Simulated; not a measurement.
The Ge²⁺ ion; electrons: [Ar] 3d10 4s2. Level of theory: scalar-relativistic Kohn-Sham, LB94 model potential, spin-polarised, spherical densities, finite nucleus. Computed with the in-house radial solver.

```
Z 32
configuration [Ar] 3d10 4s2 4p0 5s0 4d0 4f0
relativity scalar-relativistic
functional lda,pw
spin polarised
nucleus finite rms 4.0742 fm
c 137.035999084
```

Wanted: the electron density ρ(r) on a logarithmic scale.

The density falls from 24000 electrons/bohr³ at the inner end (r = 0.0016 bohr) to 0.001 at r = 3.33 bohr, a common measure of the size of an atom or ion. The highest occupied orbital, 4s (⟨r⟩ = 1.88 bohr, −36.2 eV), is also the most diffuse and sets the fall-off far out: over the last part drawn ln ρ falls by 2.9 per bohr, against 2√(−2ε) = 3.3 for the pure exponential. The steps in the slope mark the shells; the radial density has its minima at 0.069 and 0.33 bohr.

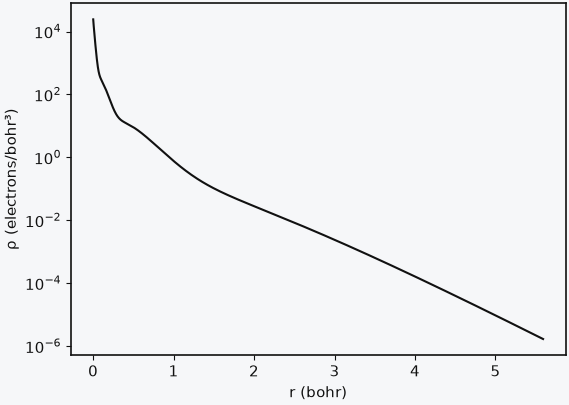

Time and hardware: the run behind this took 6.3 s of wall time on one thread (processor not recorded).
